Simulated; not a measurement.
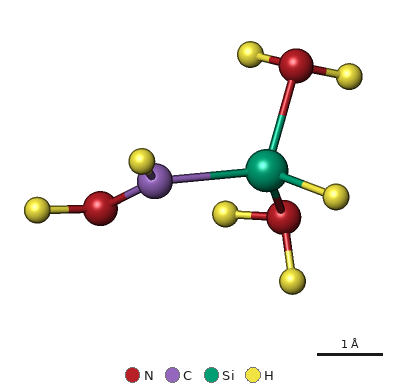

CH$_{7}$N$_{3}$Si (coarse preliminary run), before the relaxation. A ball-and-stick model, seen at a tilt.

The start comes from a force field.

Method: RKS PBE-D4/def2-SVP.

Input file:
```yaml
crystal:
  periodic: [false, false, false]
  atoms:
    - {symbol: N, position_ang: [-1.746600, 1.122800, -0.077500]}
    - {symbol: C, position_ang: [-0.921000, 0.858100, 0.810500]}
    - {symbol: Si, position_ang: [0.367200, -0.424400, 0.434100]}
    - {symbol: N, position_ang: [1.941100, 0.219200, -0.103600]}
    - {symbol: N, position_ang: [0.075000, -1.283600, -1.002200]}
    - {symbol: H, position_ang: [-2.429200, 1.907100, 0.273100]}
    - {symbol: H, position_ang: [-0.881800, 1.341300, 1.807700]}
    - {symbol: H, position_ang: [0.694000, -1.386400, 1.512400]}
    - {symbol: H, position_ang: [2.376100, -0.569000, -0.445100]}
    - {symbol: H, position_ang: [1.658100, 0.784500, -0.888400]}
    - {symbol: H, position_ang: [-0.610600, -2.005400, -0.740300]}
    - {symbol: H, position_ang: [-0.445200, -0.619400, -1.546800]}
basis:
  gaussian: {orbitals: def2-SVP}
hamiltonian: {xc: pbe, dispersion: d4}
relax: {f_tol: 0.03, max_steps: 200}
```

Run as
```bash
dft run in.yaml --threads 4 --pin off --events-out ev --progress --plain --max-ram 10444MiB
```

Question: Where does the relaxation end?

Answer: The atom that moves furthest after the best rigid fit is H12 (1.03 Å). By element the largest moves are H 1.03 Å, N 0.51 Å, Si 0.19 Å, C 0.17 Å. Among the contacts that change: N1–H6 1.097 → 1.039 Å, N4–H9 0.963 → 1.021 Å, C2–Si3 1.856 → 1.914 Å, N1–C2 1.241 → 1.287 Å. Among the angles between lasting bonds that change: N4–Si3–N5 94.6° → 115.5°, Si3–N4–H10 100.9° → 120.3°, Si3–N5–H11 104.7° → 124.1°. Among other motions, groups turn about C2–Si3 by about 30°. After 21 accepted moves (25 points after the start) the energy has fallen by 111.3 kJ/mol. Largest force component: 3.4 eV/Å at the start, 0.0064 eV/Å at the end. The line search rejected the trial steps at points 10, 13, 17, 20 of the run, counted from 0. The run took 31 s on 4 threads of Arm Neoverse V1 (shared host).

The structure at the end:

```xyz
12

N    -1.9986    0.9323    0.1604
C    -0.8302    0.9408    0.7001
Si    0.3973   -0.4555    0.2443
N     1.9921    0.1687   -0.0540
N    -0.4018   -1.1423   -1.1288
H    -2.5728    1.7333    0.4886
H    -0.5082    1.7295    1.4294
H     0.5982   -1.3257    1.4667
H     2.8065   -0.2949    0.3508
H     2.2168    0.6041   -0.9512
H    -0.2344   -2.0878   -1.4736
H    -1.3877   -0.8578   -1.1987
```

The end point in the same view:

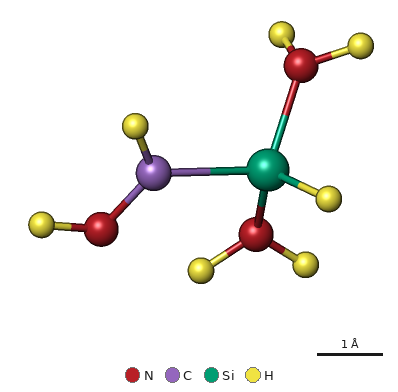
